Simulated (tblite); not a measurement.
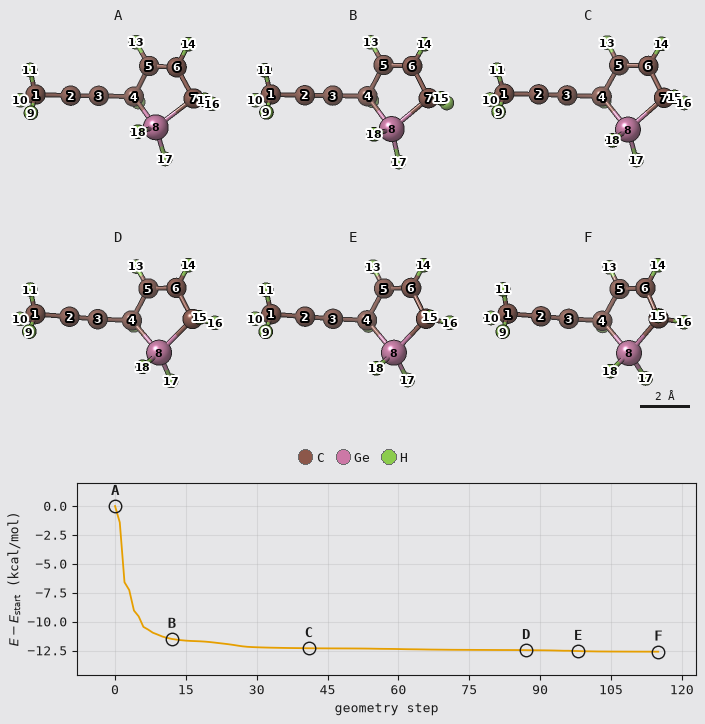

Frames of a relaxation of C7H10Ge, marked on the history of the run. Style: ball-and-stick. Shown face on.

All numbers below come from GFN2-xTB geometry optimisation, gas phase in tblite 0.8.0. 

**Describe the path.**

Over 115 geometry steps the energy falls by 12.6 kcal/mol. The largest move after the best rigid fit is that of an H atom, 0.87 Å. By element the largest moves are H 0.87 Å, C 0.40 Å, Ge 0.32 Å. Some distances before and after: C–H 1.135 → 1.082 Å, C–C 1.498 → 1.448 Å, C–C 1.273 → 1.322 Å, C–Ge 1.972 → 2.006 Å. Among the angles between lasting bonds that change: H–Ge–H 115.7° → 106.9°, C–C–Ge 107.8° → 113.8°, C–C–H 115.4° → 109.7°. From step 0 to 12: an H atom moves most (0.15 Å), energy −11.5 kcal/mol. From step 12 to 41: an H atom moves most (0.29 Å), energy −0.81 kcal/mol. From step 41 to 87: an H atom moves most (0.25 Å), energy −0.16 kcal/mol. From step 87 to 98: an H atom moves most (0.21 Å), energy −0.08 kcal/mol. From step 98 to 115: an H atom moves most (0.30 Å), energy −0.05 kcal/mol.

Time and hardware: the GFN2-xTB geometry optimisation behind this (18 atoms in its input) needed 1.4 s of wall time on one thread of Arm Neoverse N1, with a peak memory of 0.18 GiB. The host was shared, so the time is rough.
